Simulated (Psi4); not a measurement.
# Run report: C₃H₄Se, single-point calculation

C₃H₄Se, SMILES [Se]=C1CC1, computed with MP2/def2-TZVPP, RHF (Psi4 1.11).

The geometry comes from this level: PBE0-D4/def2-TZVP.

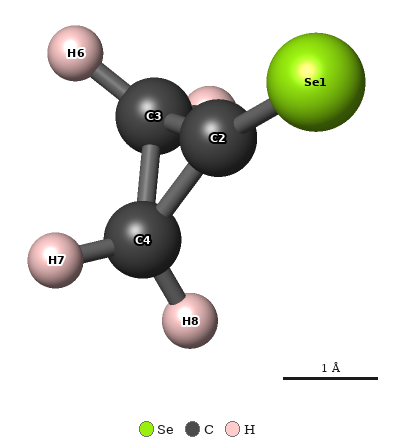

*The structure as given in the input (ball-and-stick view, seen at a tilt; atoms are numbered from 1 in the order of the input).*

Bond lengths as drawn: C–C 1.46 to 1.53 Å, C–H 1.09 Å and C–Se 1.73 Å.

## Input (input.in)
```
memory 1600 mb

molecule m {
  0 1
  Se    -2.384600     0.894600    -0.390100
  C     -0.779200     0.290300    -0.133000
  C      0.570700     0.525100     0.361100
  C      0.168100    -0.808700    -0.260700
  H      0.720000     0.571300     1.435600
  H      1.214500     1.188900    -0.208100
  H      0.538200    -1.050900    -1.252400
  H      0.044500    -1.667700     0.391900
  symmetry c1
}

set {
  basis def2-TZVPP
  reference rhf
  scf_type df
  num_frozen_docc 12
  scf_initial_accelerator ediis
}

E = energy("mp2")
print_variables()
```

Machine: 1 thread of AMD EPYC (Zen 5), 16 GiB of memory available, shared host.

Launch command:
```bash
psi4 -i input.in -o input.out -n 1
```

## The program's output
```
Psi4 1.11 release

   => Loading Basis Set <=

    Name: DEF2-TZVPP
    Role: ORBITAL
    Keyword: BASIS

         ---------------------------------------------------------
                                   SCF
                              RHF Reference
                        1 Threads,   1525 MiB Core
         ---------------------------------------------------------

  ==> Geometry <==

    Molecular point group: c1
    Full point group: C1

    Geometry (in Angstrom), charge = 0, multiplicity = 1:

       Center              X                  Y                   Z               Mass
    ------------   -----------------  -----------------  -----------------  -----------------
         SE          -0.812942943777     0.305945535451    -0.130013882006    79.916521800000
         C            0.792457056223    -0.298354464549     0.127086117994    12.000000000000
         C            2.142357056223    -0.063554464549     0.621186117994    12.000000000000
         C            1.739757056223    -1.397354464549    -0.000613882006    12.000000000000
         H            2.291657056223    -0.017354464549     1.695686117994     1.007825032230
         H            2.786157056223     0.600245535451     0.051986117994     1.007825032230
         H            2.109857056223    -1.639554464549    -0.992313882006     1.007825032230
         H            1.616157056223    -2.256354464549     0.651986117994     1.007825032230

  Running in c1 symmetry.

  Rotational constants: A =      0.70436  B =      0.08340  C =      0.07685 [cm^-1]
  Rotational constants: A =  21116.10036  B =   2500.24306  C =   2303.90466 [MHz]
  Nuclear repulsion =  215.538272734402881

  Charge       = 0
  Multiplicity = 1
  Electrons    = 56
  Nalpha       = 28
  Nbeta        = 28

  ==> Algorithm <==

  SCF Algorithm Type is DF.
  DIIS enabled.
  MOM disabled.
  Fractional occupation disabled.
  Guess Type is SAD.
  Energy threshold   = 1.00e-08
  Density threshold  = 1.00e-08
  Integral threshold = 1.00e-12

  ==> Primary Basis <==

  Basis Set: DEF2-TZVPP
    Blend: DEF2-TZVPP
    Number of shells: 73
    Number of basis functions: 197
    Number of Cartesian functions: 223
    Spherical Harmonics?: true
    Max angular momentum: 3

   => Loading Basis Set <=

    Name: (DEF2-TZVPP AUX)
    Role: JKFIT
    Keyword: DF_BASIS_SCF

  ==> Integral Setup <==

  DFHelper Memory: AOs need 0.170 GiB; user supplied 1.118 GiB.
  SCF_SUBTYPE=INCORE selected. In-core MEM_DF algorithm will be used.
  Using in-core AOs.

  ==> MemDFJK: Density-Fitted J/K Matrices <==

    J tasked:                   Yes
    K tasked:                   Yes
    wK tasked:                   No
    Memory [MiB]:              1144
    Algorithm:                 Core
    Schwarz Cutoff:           1E-12
    Mask sparsity (%):       3.0199
    Fitting Condition:        1E-10

   => Auxiliary Basis Set <=

  Basis Set: (DEF2-TZVPP AUX)
    Blend: DEF2-UNIVERSAL-JKFIT
    Number of shells: 159
    Number of basis functions: 563
    Number of Cartesian functions: 718
    Spherical Harmonics?: true
    Max angular momentum: 5

  Minimum eigenvalue in the overlap matrix is 1.3987147062E-04.
  Reciprocal condition number of the overlap matrix is 1.5898933158E-05.
    Using symmetric orthogonalization.

  ==> Pre-Iterations <==

  SCF Guess: Superposition of Atomic Densities via on-the-fly atomic UHF (no occupation information).

   -------------------------
    Irrep   Nso     Nmo
   -------------------------
     A        197     197
   -------------------------
    Total     197     197
   -------------------------

  ==> Iterations <==

                           Total Energy        Delta E     RMS |[F,P]|

   @DF-RHF iter SAD: -2512.60730350480117   -2.51261e+03   0.00000e+00
   @DF-RHF iter   1: -2515.13058497730981   -2.52328e+00   9.12330e-03 EDIIS/DIIS
   @DF-RHF iter   2: -2515.52264957921443   -3.92065e-01   5.89217e-03 EDIIS/DIIS
   @DF-RHF iter   3: -2515.72967827495904   -2.07029e-01   5.10912e-04 EDIIS/DIIS
   @DF-RHF iter   4: -2515.73457638310674   -4.89811e-03   2.37551e-04 EDIIS/DIIS
   @DF-RHF iter   5: -2515.73604044255444   -1.46406e-03   4.77080e-05 DIIS
   @DF-RHF iter   6: -2515.73614728896155   -1.06846e-04   1.35004e-05 DIIS
   @DF-RHF iter   7: -2515.73615569733875   -8.40838e-06   3.84035e-06 DIIS
   @DF-RHF iter   8: -2515.73615636202703   -6.64688e-07   1.14180e-06 DIIS
   @DF-RHF iter   9: -2515.73615644348638   -8.14593e-08   3.80175e-07 DIIS
   @DF-RHF iter  10: -2515.73615645804830   -1.45619e-08   1.41502e-07 DIIS
   @DF-RHF iter  11: -2515.73615646003145   -1.98315e-09   3.29542e-08 DIIS
   @DF-RHF iter  12: -2515.73615646012058   -8.91305e-11   4.49226e-09 DIIS
  Energy and wave function converged.

  ==> Post-Iterations <==

    Orbital Energies [Eh]
    ---------------------

    Doubly Occupied:

       1A   -460.811743     2A    -60.615783     3A    -54.216583
       4A    -54.216251     5A    -54.215090     6A    -11.326844
       7A    -11.261099     8A    -11.260496     9A     -8.881311
      10A     -6.615032    11A     -6.614370    12A     -6.607942
      13A     -2.606537    14A     -2.604905    15A     -2.596795
      16A     -2.596271    17A     -2.594249    18A     -1.189044
      19A     -0.945953    20A     -0.863933    21A     -0.741961
      22A     -0.675105    23A     -0.579462    24A     -0.548237
      25A     -0.514460    26A     -0.446364    27A     -0.368450
      28A     -0.311620

    Virtual:

      29A      0.043905    30A      0.139862    31A      0.168420
      32A      0.188062    33A      0.189308    34A      0.220120
      35A      0.234594    36A      0.237004    37A      0.258543
      38A      0.301536    39A      0.306424    40A      0.345844
      41A      0.356803    42A      0.369705    43A      0.372510
      44A      0.379918    45A      0.400130    46A      0.414106
      47A      0.450589    48A      0.516416    49A      0.519941
      50A      0.526760    51A      0.535642    52A      0.542805
      53A      0.588501    54A      0.593239    55A      0.604429
      56A      0.612461    57A      0.668250    58A      0.692902
      59A      0.736206    60A      0.760138    61A      0.846494
      62A      0.915920    63A      0.920731    64A      0.952789
      65A      0.959785    66A      1.014033    67A      1.078690
      68A      1.081530    69A      1.092495    70A      1.098344
      71A      1.099396    72A      1.168055    73A      1.172470
      74A      1.214439    75A      1.252169    76A      1.281741
      77A      1.322528    78A      1.361732    79A      1.394148
      80A      1.402318    81A      1.409428    82A      1.419152
      83A      1.427609    84A      1.495663    85A      1.506090
      86A      1.529124    87A      1.586440    88A      1.607321
      89A      1.613687    90A      1.628375    91A      1.635945
      92A      1.674566    93A      1.694066    94A      1.703847
      95A      1.711078    96A      1.731452    97A      1.734182
      98A      1.740758    99A      1.785566   100A      1.786932
     101A      1.811807   102A      1.849786   103A      1.879820
     104A      1.890550   105A      2.104257   106A      2.116463
     107A      2.190128   108A      2.204476   109A      2.316482
     110A      2.371624   111A      2.402355   112A      2.431922
     113A      2.527849   114A      2.646448   115A      2.715690
     116A      2.746269   117A      2.804686   118A      2.872980
     119A      2.962131   120A      3.007679   121A      3.019093
     122A      3.034667   123A      3.064372   124A      3.081499
     125A      3.165343   126A      3.237456   127A      3.245539
     128A      3.288146   129A      3.296159   130A      3.298272
     131A      3.389314   132A      3.430815   133A      3.430854
     134A      3.433896   135A      3.461958   136A      3.469314
     137A      3.558820   138A      3.567636   139A      3.569842
     140A      3.577124   141A      3.583022   142A      3.660546
     143A      3.722253   144A      3.831691   145A      3.844413
     146A      3.869806   147A      3.887079   148A      3.898939
     149A      3.905552   150A      3.975261   151A      3.989801
     152A      4.008659   153A      4.008930   154A      4.113883
     155A      4.132490   156A      4.170188   157A      4.194872
     158A      4.198722   159A      4.202902   160A      4.251925
     161A      4.268346   162A      4.269906   163A      4.340296
     164A      4.358270   165A      4.414935   166A      4.433925
     167A      4.456691   168A      4.539089   169A      4.565975
     170A      4.653850   171A      4.693133   172A      4.728546
     173A      4.741986   174A      4.877369   175A      4.914622
     176A      5.082390   177A      5.120572   178A      5.159329
     179A      5.188444   180A      5.267715   181A      5.320889
     182A      5.340966   183A      5.430806   184A      5.536047
     185A      5.560320   186A      5.594597   187A      5.649528
     188A      5.726609   189A      5.747286   190A      5.817459
     191A      5.946742   192A      5.984787   193A      6.285305
     194A      8.004034   195A     23.745824   196A     24.494922
     197A     24.543320

    Final Occupation by Irrep:
              A
    DOCC [    28 ]
    NA   [    28 ]
    NB   [    28 ]

  @DF-RHF Final Energy: -2515.73615646012058

   => Energetics <=

    Nuclear Repulsion Energy =            215.5382727344028808
    One-Electron Energy =               -3928.8970822995174785
    Two-Electron Energy =                1197.6226531049940149
    Total Energy =                      -2515.7361564601205828

Computation Completed

Properties will be evaluated at   0.000000,   0.000000,   0.000000 [a0]

Properties computed using the SCF density matrix

 Multipole Moments:

 ------------------------------------------------------------------------------------
     Multipole            Electronic (a.u.)      Nuclear  (a.u.)        Total (a.u.)
 ------------------------------------------------------------------------------------

 L = 1.  Multiply by 2.5417464519 to convert [e a0] to [Debye]
 Dipole X            :        -16.2787086           17.4066361            1.1279275
 Dipole Y            :          6.1261793           -6.5506412           -0.4244618
 Dipole Z            :         -2.6029079            2.7832314            0.1803235
 Magnitude           :                                                    1.2185667

 ------------------------------------------------------------------------------------

	total time  =          3 seconds =       0.05 minutes

  //>>>>>>>>>>>>>>>>>>>>>>>>>>>>>>>>>>>//
  //               DFMP2               //
  //<<<<<<<<<<<<<<<<<<<<<<<<<<<<<<<<<<<//

   => Loading Basis Set <=

    Name: (DEF2-TZVPP AUX)
    Role: RIFIT
    Keyword: DF_BASIS_MP2

	 --------------------------------------------------------
	                          DF-MP2
	      2nd-Order Density-Fitted Moller-Plesset Theory
	              RMP2 Wavefunction,   1 Threads

	 --------------------------------------------------------

   => Auxiliary Basis Set <=

  Basis Set: (DEF2-TZVPP AUX)
    Blend: DEF2-TZVPP-RI
    Number of shells: 143
    Number of basis functions: 507
    Number of Cartesian functions: 641
    Spherical Harmonics?: true
    Max angular momentum: 5

	 --------------------------------------------------------
	                 NBF =   197, NAUX =   507
	 --------------------------------------------------------
	   CLASS    FOCC     OCC    AOCC    AVIR     VIR    FVIR
	   PAIRS      12      28      16     169     169       0
	 --------------------------------------------------------

	-----------------------------------------------------------
	 ==================> DF-MP2 Energies <====================
	-----------------------------------------------------------
	 Reference Energy          =   -2515.7361564601205828 [Eh]
	 Singles Energy            =      -0.0000000000000000 [Eh]
	 Same-Spin Energy          =      -0.1992223387927008 [Eh]
	 Opposite-Spin Energy      =      -0.5560580888070962 [Eh]
	 Correlation Energy        =      -0.7552804275997970 [Eh]
	 Total Energy              =   -2516.4914368877202833 [Eh]
	-----------------------------------------------------------
	 ================> DF-SCS-MP2 Energies <==================
	-----------------------------------------------------------
	 SCS Same-Spin Scale       =       0.3333333333333333 [-]
	 SCS Opposite-Spin Scale   =       1.2000000000000000 [-]
	 SCS Same-Spin Energy      =      -0.0664074462642336 [Eh]
	 SCS Opposite-Spin Energy  =      -0.6672697065685154 [Eh]
	 SCS Correlation Energy    =      -0.7336771528327489 [Eh]
	 SCS Total Energy          =   -2516.4698336129531526 [Eh]
	-----------------------------------------------------------

	total time  =          0 seconds =       0.00 minutes

  Variable Map:
  ----------------------------------------------------------------------------
  "CURRENT CORRELATION ENERGY"           =>      -0.755280427600
  "CURRENT ENERGY"                       =>   -2516.491436887720
  "CURRENT REFERENCE ENERGY"             =>   -2515.736156460121
  "CUSTOM SCS-MP2 CORRELATION ENERGY"    =>      -0.733677152833
  "CUSTOM SCS-MP2 TOTAL ENERGY"          =>   -2516.469833612953
  "DD SOLVATION ENERGY"                  =>       0.000000000000
  "HF KINETIC ENERGY"                    =>    2515.571632908062
  "HF POTENTIAL ENERGY"                  =>   -5031.307789368182
  "HF TOTAL ENERGY"                      =>   -2515.736156460121
  "HF VIRIAL RATIO"                      =>       2.000065402054
  "MP2 CORRELATION ENERGY"               =>      -0.755280427600
  "MP2 DOUBLES ENERGY"                   =>      -0.755280427600
  "MP2 OPPOSITE-SPIN CORRELATION ENERGY" =>      -0.556058088807
  "MP2 SAME-SPIN CORRELATION ENERGY"     =>      -0.199222338793
  "MP2 SINGLES ENERGY"                   =>      -0.000000000000
  "MP2 TOTAL ENERGY"                     =>   -2516.491436887720
  "NUCLEAR REPULSION ENERGY"             =>     215.538272734403
  "ONE-ELECTRON ENERGY"                  =>   -3928.897082299517
  "PCM POLARIZATION ENERGY"              =>       0.000000000000
  "PE ENERGY"                            =>       0.000000000000
  "SCF ITERATION ENERGY"                 =>   -2515.736156460121
  "SCF ITERATIONS"                       =>      12.000000000000
  "SCF TOTAL ENERGY"                     =>   -2515.736156460121
  "SCS-MP2 CORRELATION ENERGY"           =>      -0.733677152833
  "SCS-MP2 TOTAL ENERGY"                 =>   -2516.469833612953
  "TWO-ELECTRON ENERGY"                  =>    1197.622653104994

  Array Variable Map:
  ----------------------------------------------------------------------------
  "CURRENT DIPOLE"                       =>       1.127927487923 ... 0.180323505064 1 by 3
  "SCF DIPOLE"                           =>       1.127927487923 ... 0.180323505064 1 by 3
  "SCF TOTAL ENERGIES"                   =>   -2512.607303504801 ... -2515.736156460121 1 by 13

    Psi4 run time: 0:00:03.62
```

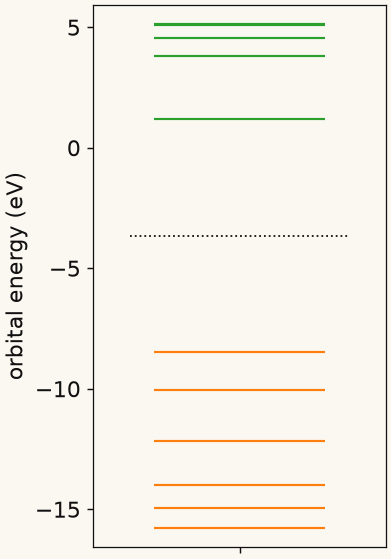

*Orbital energies near the frontier (SCF reference); the dotted line parts filled from empty levels, and levels within 0.02 eV of each other stand side by side.*

Highest filled −8.48 eV, lowest empty 1.19 eV, 9.67 eV apart.

## Summary

- outcome: converged
- total energy: −2516.491437 hartree
- SCF energy: −2515.736156 hartree
- MP2 energy: −2516.491437 hartree
- correlation energy: −0.755280 hartree
- basis functions: 197
- HOMO of the SCF reference: −8.48 eV
- LUMO of the SCF reference: 1.19 eV
- wall time: 4.5 s
- peak memory: 0.41 GiB
